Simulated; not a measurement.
# YAs (model cell, started as wurtzite): phonons and vibrational spectra, part 2 of 2

How does YAs (model cell, started as wurtzite) vibrate, and is this structure a minimum?

DFT PBEsol, scalar-relativistic, plane waves, PAW; PAW set soft_1.

So far. Step 3 (Bringing the structure to rest, k-mesh 12×12×8 …): Little changed from the start: no atom moved by 0.005 Å and no cell edge by 0.1 %. The relaxed cell has a = 4.873, c = 5.685 Å (conventional setting).

The structure was built from a prototype and need not be the compound's stable phase.

## 4. Relaxing to small forces for the phonons

Phonons need a cell at rest on their own settings, so the relaxation is repeated with tight tolerances on forces and stress on the k mesh and occupations of the first response run.

input.yaml reads:

```yaml
crystal:
  lattice:
    - [4.872940627, 3.1065e-06, 0.0]
    - [-2.4364730037, 4.2200888209, 0.0]
    - [0.0, 0.0, 5.6852706394]
  atoms:
    - { symbol: "Y", position: [0.3333333333, 0.6666666667, -0.0625] }
    - { symbol: "Y", position: [0.6666666667, 0.3333333333, 0.4375] }
    - { symbol: As, position: [0.3333333333, 0.6666666667, 0.4375] }
    - { symbol: As, position: [0.6666666667, 0.3333333333, 0.9375] }
kpoints:
  mp_grid: { grid: [12, 12, 8] }
hamiltonian:
  xc: pbesol
  pseudopotentials: { kind: paw, paw: { folder: soft_1 }, xc_functional: pbe }
scf:
  occupations: { method: methfessel_paxton, width: 0.2 }
output:
  forces: true
  stress: true
  eigenvalues: true
relax:
  adjacent_minimum: "off"
  f_tol: 0.001
  max_steps: 60
  cell: { stress_tol: 0.01 }
```

Started as:

```bash
> dft run input.yaml --threads 4 --pin off --max-ram 10240MiB --backend cpu --events-out ev --progress --plain --runs-dir out
```

Numbers of over 12 decimals in the logs are rounded to 6 here.

Output:

```text
[...]
Crystal: 4 atoms, lattice volume = 116.913 Å³
Basis set: ecut = 420 eV, 2293 PW (Γ), exchange–correlation on 72×72×80 points (8 copies of the dense FFT grid, shifted against one another)
Bands: 32, of which v1, the nominal top of the filled ones, is band 26 counted from 1 (25 counted from 0)
Symmetry: 24 space group operations
[...]
k-points: 95 of 1152
[...]
--- Relaxed structure (1 steps of the walk, 1 accepted, 1 SCFs on fresh bases) ---
[...]
cell:  # Å, volume = 116.9133 Å³
    - [4.872941, 3.1064376943681444e-6, 0.0]
    - [-2.436473, 4.220089, 0.0]
    - [0.0, 0.0, 5.6852706394]
  atoms:
    - { symbol: Y, position: [0.333333, 0.666667, -0.062500] }
    - { symbol: Y, position: [0.666667, 0.333333, 0.437500] }
    - { symbol: As, position: [0.333333, 0.666667, 0.437500] }
    - { symbol: As, position: [0.666667, 0.333333, 0.937500] }
[key lines of the parts left out:]
SCF converged after 6 iterations
Free energy (F): -17221.466991 eV
Fermi energy:    8.048928 eV
P = ⅓ Tr σ = 0.0007 GPa (0.007 kbar)
```

The job ended after 14 s (4 threads of Arm Neoverse V1, shared host; peak memory 0.66 GiB; 50 s of CPU time).

Little changed from the start: no atom moved by 0.005 Å and no cell edge by 0.1 %.

Numbers from this step:

| Item | Value |
| --- | --- |
| pressure | 7.24e-4 GPa |

The forces vanish by symmetry and the pressure is 0.001 GPa, within the tolerances set. The cell now holds 29.23 Å³/atom. Within 0.01 Å the structure now has space group P6_3/mmc, not the P6_3mc of the start.

## 5. Zone-centre response

The zone centre comes first: it holds the modes that light can see, as far as symmetry allows. No field response is asked, since the mesh shows no gap.

input.yaml, the sections that differ from step 4:

```yaml
crystal:
  lattice:
    - [4.872940627, 3.1064e-06, 0.0]
    - [-2.4364730038, 4.2200888209, 0.0]
    - [0.0, 0.0, 5.6852706394]
  atoms:
    - { symbol: "Y", position: [0.3333333333, 0.6666666667, -0.0625] }
    - { symbol: "Y", position: [0.6666666667, 0.3333333333, 0.4375] }
    - { symbol: As, position: [0.3333333333, 0.6666666667, 0.4375] }
    - { symbol: As, position: [0.6666666667, 0.3333333333, 0.9375] }
output:
  eigenvalues: true
phonons:
  method: dfpt
# kpoints, hamiltonian, scf: as in step 4
# relax: removed
```

Output:

```text
[...]
Crystal: 4 atoms, lattice volume = 116.913 Å³
Basis set: ecut = 420 eV, 2293 PW (Γ), exchange–correlation on 72×72×80 points (8 copies of the dense FFT grid, shifted against one another)
Bands: 32, of which v1, the nominal top of the filled ones, is band 26 counted from 1 (25 counted from 0)
Symmetry: 24 space group operations
k-points: 320 of 1152 (irreducible under 2 space group operations, time reversal used)
[...]
SCF iter   1: F=—  HF=-17221.996657 eV  |F-HF|=—  |Δ(HF+E_count)|=         —  Δρ=3.51e-2  dr2=1.59e0  ethr=3.10e-3  ⟨swp⟩=5.2  Hψ=37323  notcnv=0
[...]
SCF iter  12: F=-17221.466991 eV  HF=-17221.466991 eV  |F-HF|=0.00e0  |Δ(HF+E_count)|=  6.55e-11  S|Δr|=    0.00e0  Δρ=4.80e-8  dr2=3.47e-12  ethr=1.00e-12  ⟨swp⟩=11.9  Hψ=52858  notcnv=0
SCF 1 converged in 12 iterations: F = -17221.466991 eV  dr2 = 3.47e-12
[...]
DFPT response loops at Γ: preconditioner auto → Kerker (q_TF=auto, 2.384 Å⁻¹) (partly filled bands, converged f_vac=0.084); β = 1.00, the filter's whole step (`scf.mixing.beta` (0.50) is not read by the response loops under this deck's `scf.mixing.preconditioner`; to damp them name `kerker` or `kerker_dos`, under which they read `scf.mixing.beta`, and type it under 1.00, their step now; both keys bind the ground state too); Broyden in place of MSR1
SCF converged after 12 iterations
[...]
Free energy (F): -17221.466991 eV
[...]
Internal energy: -17221.467346 eV  (E = F + TS)
E sigma→0 (E₀):  -17221.467080 eV
Entropy (-TS):   0.000356 eV (0.089 meV/atom)
Fermi energy:    8.048929 eV
[...]
--- Band table (eV; the first three rows and the last of 320) ---
  k-point 0: bands = [... 22 lower, 5.8868, 6.1937, 6.1937, 8.5855, 9.1433, 9.1433, 9.5721, 10.9619, ... 2 higher]
  k-point 1: bands = [... 22 lower, 5.8672, 6.1337, 6.1337, 7.8738, 9.3180, 9.3180, 9.6561, 11.4821, ... 2 higher]
  k-point 2: bands = [... 22 lower, 5.8239, 6.0016, 6.0016, 6.7883, 9.7829, 9.7829, 9.8632, 11.6543, ... 2 higher]
  k-point 319: bands = [... 22 lower, 6.0282, 6.0282, 6.4602, 6.4602, 9.6062, 9.6062, 11.0259, 11.0259, ... 2 higher]
--- Phonons (Γ-DFPT): 4 representative perturbations + reference, on 320 of 1152 k-points (Σ response iterations 14) ---
  k mesh reduced under 2 symmetry operations, with k and −k counted as one. Each operation leaves every solved perturbation unchanged. A smaller set is not used because it would not reduce the number of displacements times k-points to solve
  ASR residual: 3.657e-5 → 0.000e0 eV/Å²; symmetrization residual: 1.487e-4 eV/Å²
  ASR residual per site (eV/Å²): 2.81e-5 2.81e-5 3.66e-5 3.66e-5
  Γ frequencies (cm⁻¹): 0.00 0.00 0.00 97.68 97.68 118.56 172.57 195.09 195.09 200.66 200.66 208.45
  non-analytic LO–TO correction: not included (Born effective charges unavailable; polar crystals: no LO–TO splitting at Γ)
```

Wall time 2.9 min (4 threads); peak memory 3.6 GiB.

Numbers from this step:

* sum-rule residual before enforcement: 3.66e-5 eV/Å²
* point group: 6/mmm
* highest optical mode at the zone centre (no LO-TO term): 208.4 cm⁻¹
* lowest optical zone-centre mode: 97.68 cm⁻¹

Patterns of degenerate modes are one choice out of their space. Modes at Γ, with each element's share of the kinetic energy:

```tsv
mode	frequency (cm⁻¹)	symmetry	Y %	As %
1	0.0	acoustic	54	46
2	0.0	acoustic	54	46
3	0.0	acoustic	54	46
4	97.7	E2g	53	47
5	97.7	E2g	53	47
6	118.6	B1g	56	44
7	172.6	A2u	46	54
8	195.1	E2g	47	53
9	195.1	E2g	47	53
10	200.7	E1u	46	54
11	200.7	E1u	46	54
12	208.4	B1g	44	56
```

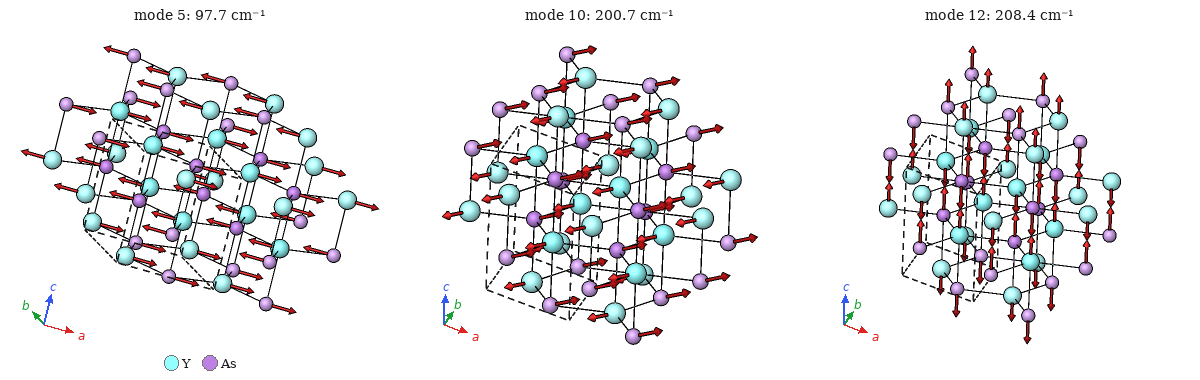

Displacement patterns of modes 5, 10 and 12 at Γ; arrows are exaggerated. 2×2×1 cells are drawn. Some periodic images of atoms are drawn too.

Before it was imposed, the acoustic sum rule was missed by 3.7e-5 eV/Å². Small misses are needed for a sound result but don't prove that mesh and cutoff are converged. The lowest optical mode is real, 97.7 cm⁻¹.

## 6. Phonons on a q mesh

Stability and thermal properties need the whole zone. Linear response on a 2×2×2 q mesh gives force constants as far as a supercell of that size would.

input.yaml: that of step 5 with these lines changed.

```diff
@@ -21 +21,9 @@
   method: dfpt
+  qmesh: [2, 2, 2]
+  temperatures: { t_max: 1000, t_step: 50 }
+  qpath:
+    path:
+      - [[0.0, 0.0, 0.0], [0.5, 0.0, 0.0], [0.33333333, 0.33333333, 0.0], [0.0, 0.0, 0.0], [0.0, 0.0, 0.5], [0.5, 0.0, 0.5], [0.33333333, 0.33333333, 0.5], [0.0, 0.0, 0.5]]
+      - [[0.5, 0.0, 0.5], [0.5, 0.0, 0.0]]
+      - [[0.33333333, 0.33333333, 0.5], [0.33333333, 0.33333333, 0.0]]
+    npoints: 10
```

Output:

```text
Warning: phonons: the dynamical matrix that this run interpolates holds no multipole term above the dipole-dipole one, and a site of this crystal is no centre of inversion, so its interpolated transverse optical and acoustic branches and sound speeds can stay off near Gamma, and the density of states and the thermodynamics with them. What a run solves at a wave vector of phonons.qpoints, Gamma apart, where the deck admits one, is free of this, and under fd what a larger phonons.supercell samples
[...]
Crystal: 4 atoms, lattice volume = 116.913 Å³
Basis set: ecut = 420 eV, 2293 PW (Γ), exchange–correlation on 72×72×80 points (8 copies of the dense FFT grid, shifted against one another)
Bands: 32, of which v1, the nominal top of the filled ones, is band 26 counted from 1 (25 counted from 0)
Symmetry: 24 space group operations
k-points: 95 of 1152
[...]
SCF iter   1: F=—  HF=-17221.996853 eV  |F-HF|=—  |Δ(HF+E_count)|=         —  Δρ=3.52e-2  dr2=1.59e0  ethr=3.10e-3  ⟨swp⟩=5.2  Hψ=11204  notcnv=0
[...]
SCF iter  12: F=-17221.466991 eV  HF=-17221.466991 eV  |F-HF|=7.28e-12  |Δ(HF+E_count)|=  6.18e-11  S|Δr|=    0.00e0  Δρ=4.56e-8  dr2=3.13e-12  ethr=1.00e-12  ⟨swp⟩=11.6  Hψ=15493  notcnv=0
SCF 1 converged in 12 iterations: F = -17221.466991 eV  dr2 = 3.13e-12
[...]
SCF iter   1: F=—  HF=-17221.466991 eV  |F-HF|=—  |Δ(HF+E_count)|=         —  Δρ=9.94e-8  dr2=1.23e-11  ethr=1.66e-8  ⟨swp⟩=4.2  Hψ=21801  notcnv=0
eigensolver tolerance schedule: the retry pair's looser diagonalisation over-reported the residual by 700158.31 of it (diagonalisation noise at an unbounded share of the residual, at the tolerance the schedule requests for it); recorded, not acted on — ethr = c·dr2/N_el stays at c = 1.0e-1
[...]
SCF iter   2: F=—  HF=-17221.466991 eV  |F-HF|=—  |Δ(HF+E_count)|=   1.63e-7  S|Δr|=    0.00e0  Δρ=5.61e-8  dr2=4.06e-12  ethr=1.00e-12  ⟨swp⟩=3.2  Hψ=12630  notcnv=0
SCF iter   3: F=-17221.466991 eV  HF=-17221.466991 eV  |F-HF|=7.28e-12  |Δ(HF+E_count)|=    0.00e0  S|Δr|=    0.00e0  Δρ=3.84e-8  dr2=1.83e-12  ethr=1.00e-12  ⟨swp⟩=1.7  Hψ=6946  notcnv=0
SCF 2 converged in 3 iterations: F = -17221.466991 eV  dr2 = 1.83e-12
phonons: the bands overlap, so this run is a metal and interpolates without the dipole-dipole term. If the crystal is really an insulator or semiconductor, its LO-TO splitting is missing
NSCF: frozen V_eff on 95 k-points
[...]
DFPT response loops at q = (0, 0, 0) (fractional): preconditioner auto → Kerker (q_TF=auto, 2.384 Å⁻¹) (partly filled bands, converged f_vac=0.084); β = 1.00, the filter's whole step (`scf.mixing.beta` (0.50) is not read by the response loops under this deck's `scf.mixing.preconditioner`; to damp them name `kerker` or `kerker_dos`, under which they read `scf.mixing.beta`, and type it under 1.00, their step now; both keys bind the ground state too); Broyden in place of MSR1
[...]
SCF converged after 12 iterations
[...]
Free energy (F): -17221.466991 eV
[...]
Internal energy: -17221.467346 eV  (E = F + TS)
E sigma→0 (E₀):  -17221.467080 eV
Entropy (-TS):   0.000356 eV (0.089 meV/atom)
Fermi energy:    8.048929 eV
[...]
--- Band table (eV; the first three rows and the last of 95) ---
  k-point 0: bands = [... 22 lower, 5.8868, 6.1937, 6.1937, 8.5855, 9.1433, 9.1433, 9.5721, 10.9619, ... 2 higher]
  k-point 1: bands = [... 22 lower, 5.8672, 6.1337, 6.1337, 7.8738, 9.3180, 9.3180, 9.6561, 11.4821, ... 2 higher]
  k-point 2: bands = [... 22 lower, 5.8239, 6.0016, 6.0016, 6.7883, 9.7829, 9.7829, 9.8632, 11.6543, ... 2 higher]
  k-point 94: bands = [... 22 lower, 5.9691, 5.9691, 6.5271, 6.5271, 9.3567, 9.3567, 11.2805, 11.2805, ... 2 higher]
--- Phonons (Γ-DFPT): 4 representative perturbations + reference (Σ response iterations 13) ---
  ASR residual: 2.097e-5 → 0.000e0 eV/Å²; symmetrization residual: 9.185e-6 eV/Å²
  ASR residual per site (eV/Å²): 1.42e-5 1.42e-5 2.10e-5 2.10e-5
[...]
--- Phonons (arbitrary-q DFPT): 4 irreducible q on the 2×2×2 mesh ---
  q = [0.0000, 0.0000, 0.0000] (star 1, of the zone-centre solve; hermiticity 2.72e-6, symmetrization 2.49e-7): -0.00 0.00 0.00 97.68 97.68 118.56 172.57 195.09 195.09 200.66 200.66 208.45
  q = [0.0000, 0.0000, -0.5000] (star 1, 4 solved perturbations in 930 linear systems a pass and spin channel, the states on 370 of 1152 k-point pairs; hermiticity 2.00e-6, symmetrization 2.77e-6): 66.14 66.14 66.14 66.14 154.74 154.74 198.35 198.35 198.35 198.35 200.20 200.20
[...]
sum rule: each row above includes the acoustic sum rule's correction from the zone centre's row sums; it moved no ω² by more than (0.28 cm⁻¹)²
  mesh force constants: q→R imaginary residual 2.98e-17; ASR residual 2.097e-5 → 0.000e0 eV/Å²; symmetrization residual 5.329e-15 eV/Å²
  interpolated dispersion: 93 rows × 12 modes
  density of states and harmonic sums: on the 16×16×12 q-mesh, interpolated from the force constants of a 2×2×2 supercell (no non-analytic term)
  largest difference from the sums on the solved wave vectors: F 6.97e-2 eV, S 1.02e-4 and C_V 3.22e-5 eV/K
  zero-point energy: 0.111364 eV/cell   skipped modes (ω ≤ 0): 3   left out of the sums: 8.14e-5 of the cell's modes: C_V's classical limit lies that fraction below 3 k_B per atom; for a crystal, a wire or a layer, F and S can be off by more, and a phonons.interpolated_qmesh denser along its periods is the remedy for the sampling
```

The job ended after 10 min (4 threads; peak memory 3.1 GiB; 41 min of CPU time).

Numbers from this step:

* sum-rule residual before enforcement: 2.10e-5 eV/Å²
* lowest frequency on the path: 0 cm⁻¹
* highest frequency on the path or at a solved wavevector: 213.5 cm⁻¹
* mean frequency: 149.7 cm⁻¹
* Debye temperature (second moment): 295 K
* logarithmic mean frequency: 136.2 cm⁻¹
* lowest mode on the q mesh (acoustic modes at Γ apart): 18.47 cm⁻¹
* zero-point energy per atom: 27.84 meV
* heat capacity at 300 K: 23.78 J/(mol atoms K)
* vibrational entropy at 300 K: 36.16 J/(mol atoms K)

Frequencies (cm⁻¹) solved at each irreducible wavevector; negative means imaginary. Frequencies by wavevector, by row:

```tsv
q in reciprocal lattice units	star	mode 1	mode 2	mode 3	mode 4	mode 10	mode 11	mode 12
0 0 0	1	0	0	0	97.7	200.7	200.7	208.4
0 0 -0.5	1	66.1	66.1	66.1	66.1	198.3	200.2	200.2
0 -0.5 0	3	18.5	74.1	100.4	103.8	198.1	203.8	204.6
0 -0.5 -0.5	3	74.7	74.7	130.6	130.6	195.3	205.2	205.2
```

Interpolated from a 2×2×2 q mesh. Phonon branches along the path, in cm⁻¹:

```tsv
point	branch 1	branch 2	branch 3	branch 4	branch 9	branch 10	branch 11	branch 12
Γ	0	0	0	98	195	201	201	208
M	18	74	100	104	195	198	204	205
K	53	89	89	124	200	206	206	206
Γ	0	0	0	98	195	201	201	208
A	66	66	66	66	198	198	200	200
L	75	75	131	131	195	195	205	205
H	98	98	127	127	197	197	201	201
A	66	66	66	66	198	198	200	200
jump to L	75	75	131	131	195	195	205	205
M	18	74	100	104	195	198	204	205
jump to H	98	98	127	127	197	197	201	201
K	53	89	89	124	200	206	206	206
```

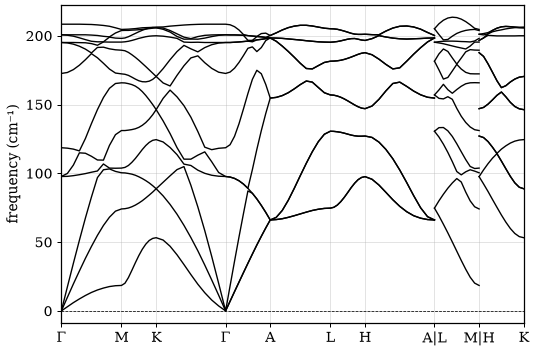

Phonon branches along the path.

The phonon density of states has structure finer than the step of the table below, so its rows give means over 10 cm⁻¹, whole bins alone (the curve runs from 1 to 213 cm⁻¹). Peaks (cm⁻¹: height): 197.0: 0.519, 207.0: 0.206.

Tetrahedra on a 16×16×12 mesh, mean over bins of 2 cm-1. Interpolated from a 2×2×2 q mesh. Table of phonon density of states by wavenumber; means over each step:

```tsv
wavenumber (cm⁻¹)	phonon density of states (1/cm⁻¹/cell)
10	0.00242
20	0.0102
30	0.0161
40	0.0206
50	0.0251
60	0.0278
70	0.0333
80	0.0419
90	0.0466
100	0.0701
110	0.0582
120	0.0551
130	0.0476
140	0.0243
150	0.0497
160	0.0635
170	0.0481
180	0.0764
190	0.108
200	0.275
```

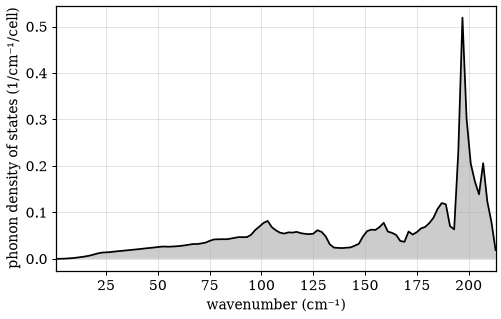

Phonon density of states against wavenumber.

The partial phonon density of states has structure finer than the step of the table below, so its rows give means over 10 cm⁻¹, whole bins alone (the curve runs from -10 to 230 cm⁻¹). Peaks (cm⁻¹: height): As 103.1: 0.0364, 196.6: 0.173; Y 103.1: 0.0446, 196.6: 0.178.

Phonopy on the run's constants, 13x13x11 mesh, Gaussian sigma 2.0 cm-1. Interpolated from a 2×2×2 q mesh. Partial phonon density of states against wavenumber; means over each step; values in 1/cm⁻¹/cell:

```tsv
wavenumber (cm⁻¹)	As	Y
0	1.6e-4	1.9e-4
10	0.00134	0.00153
20	0.00488	0.00530
30	0.00763	0.00825
40	0.00998	0.0109
50	0.0119	0.0130
60	0.0129	0.0146
70	0.0158	0.0185
80	0.0184	0.0220
90	0.0217	0.0261
100	0.0312	0.0378
110	0.0253	0.0337
120	0.0201	0.0335
130	0.0145	0.0337
140	0.0126	0.0123
150	0.0334	0.0165
160	0.0344	0.0264
170	0.0285	0.0233
180	0.0451	0.0292
190	0.0729	0.0522
200	0.128	0.130
210	0.0488	0.0497
220	6.3e-4	7.4e-4
```

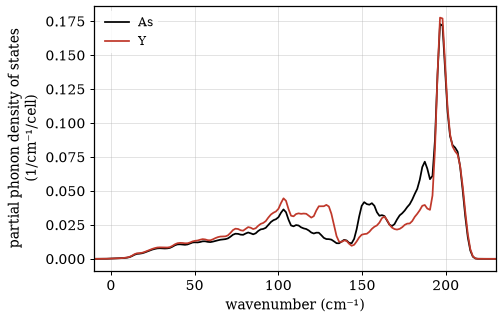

Partial phonon density of states, plotted against wavenumber.

Harmonic thermodynamic functions per atom, from the density of states. Interpolated from a 2×2×2 q mesh. Thermodynamic functions, by row:

```tsv
T (K)	F_vib (meV/atom)	S (J/mol-atom/K)	C_V (J/mol-atom/K)
0	27.84	0	0
50	27.11	4.203	7.822
100	22.73	12.81	16.95
200	1.72	26.75	22.44
300	-31.17	36.16	23.78
400	-72.38	43.08	24.28
500	-120	48.52	24.51
600	-172.6	53	24.64
700	-229.6	56.81	24.72
800	-290.2	60.11	24.77
900	-354.1	63.03	24.81
1000	-420.8	65.65	24.83
```

Harmonic mean-square displacement, third of the trace. Interpolated from a 2×2×2 q mesh. Mean square displacements, by row:

```tsv
T (K)	Y1 U_eq (Å²)	Y2 U_eq (Å²)	As3 U_eq (Å²)	As4 U_eq (Å²)
0	0.00169	0.00169	0.0019	0.0019
100	0.00429	0.00429	0.00464	0.00464
300	0.01174	0.01174	0.0126	0.0126
600	0.02326	0.02326	0.02493	0.02493
```

Symmetry leaves 4 wavevectors to solve. The lowest mode among them, the acoustic zeros apart, lies at q = (0, -0.5, 0) and is real, 18.5 cm⁻¹.

## 7. Outcome

| Property | Result |
| --- | --- |
| space group after relaxation (within 0.01 Å) | P6_3/mmc |
| volume per atom | 29.2 Å³ |
| electronic character | no gap on this mesh |
| highest optical mode at the zone centre (no LO-TO term) | 208 cm⁻¹ |
| lowest optical zone-centre mode | 97.7 cm⁻¹ |
| lowest mode on the q mesh (acoustic modes at Γ apart) | 18.5 cm⁻¹ |
| highest frequency on the path or at a solved wavevector | 214 cm⁻¹ |
| zero-point energy per atom | 27.8 meV |
| heat capacity at 300 K | 23.8 J/(mol atoms K) |
| vibrational entropy at 300 K | 36.2 J/(mol atoms K) |
| Debye temperature (second moment) | 295 K |
| imaginary modes on the 2×2×2 q mesh | none |

What this shows: The structure is a minimum as far as tested: no mode is imaginary at the 4 irreducible wavevectors of the 2×2×2 mesh, and the softest away from the acoustic zeros lies at 18 cm⁻¹. The optical modes at Γ span 98 to 208 cm⁻¹. The relaxed cell left the space group of the starting entry, even within 0.1 Å, so it may not be the phase that the entry, or a measurement on it, describes. With no gap, or one that is small against the smearing, the frequencies hang on the k mesh and the smearing, most of all near Kohn anomalies. The PAW files were made for PBE and serve the other functionals too. The starting cell was built on a prototype and not taken from a measurement, so the phase need not exist. These are harmonic frequencies at zero temperature: anharmonic shifts, linewidths and thermal expansion are left out.

[Logs are printed without paths, hosts, clocks, repeated set-up lines and the standing remarks that a program may print on its own settings, such as how far it seeks lower states.]

[Hosts, paths, dates, database ids (printed as entryN), source tags and the programs' standing remarks are cut or masked in the printed files.]
